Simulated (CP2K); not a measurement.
Consider methyl vinyl ketone at its PBE geometry (Å).

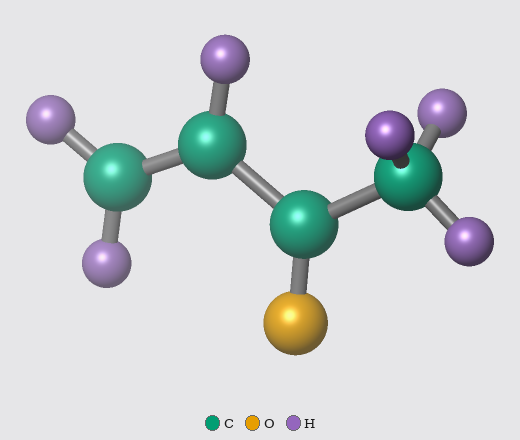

The molecule (carbon teal, oxygen orange, hydrogen purple).

```xyz
11

C    -2.0229   -0.0760    0.3580
C    -0.8352   -0.1788   -0.2529
C     0.4309    0.2481    0.4192
C     1.7104    0.0242   -0.3572
O     0.4328    0.7505    1.5430
H    -2.0776    0.3309    1.3691
H    -2.9474   -0.3898   -0.1255
H    -0.7578   -0.5874   -1.2631
H     1.8338   -1.0474   -0.5788
H     2.5698    0.3848    0.2162
H     1.6631    0.5410   -1.3280
```

Method: CP2K XAS_TDP, all-electron GAPW, PBEh(45%), aug-cc-pVDZ, TDA, GW2X-corrected core level, no relativity.

**Question.** Predict the bright core excitations at the O K edge.

Leading lines: O5 530.85 eV. The leading line of an atom is its first one with 35 % of the strongest within 2.5 eV of its lowest line over the strength cut. Core ionisation energies at this level: O5 537.42 eV.

The first six lines of each atom with a strength over 0.0015:

| atom | energy (eV) | states | strength, one atom | above the computed threshold |
| --- | --- | --- | --- | --- |
| O5 (bonded to C) | 530.85 | 1 | 0.0396 |  |
|  | 536.25 | 1 | 0.0042 |  |
|  | 538.38 | 1 | 0.0021 | yes |
|  | 538.99 | 1 | 0.0019 | yes |
|  | 539.83 | 1 | 0.0082 | yes |
|  | 540.02 | 1 | 0.0017 | yes |

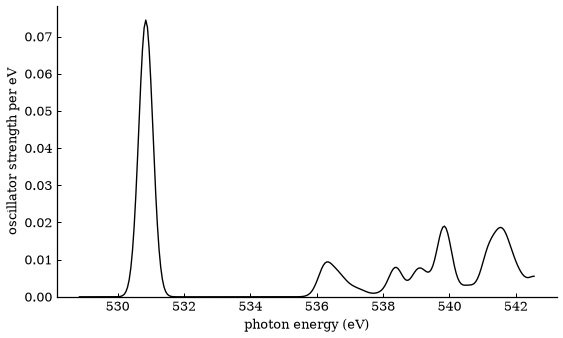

All atoms added, broadened by 0.5 eV.

Lines are vertical, at one geometry, with no vibrational structure. GW2X ionisation energies and lines can be off by 1 to 2 eV either way, and a good line position may hide errors that cancel. These values hold no scalar relativity, about 0.4 eV for O 1s. Rydberg lines, and the discretised continuum above threshold, depend on the basis and the box.

Run time: 17 s on 2 threads of Arm Neoverse V2, shared host (CP2K, core-level spectrum, PBEh(45%), all-electron, C4H6O, 11 atoms, basis aug-cc-pVDZ).

[Banner, clock and machine lines of the logs are left out without a mark of their own.]

[Logs are printed without paths, hosts, clocks, repeated set-up lines and the standing remarks that a program may print on its own settings, such as how far it seeks lower states.]

[Hosts, paths, dates, database ids (printed as entryN), source tags and the programs' standing remarks are cut or masked in the printed files.]
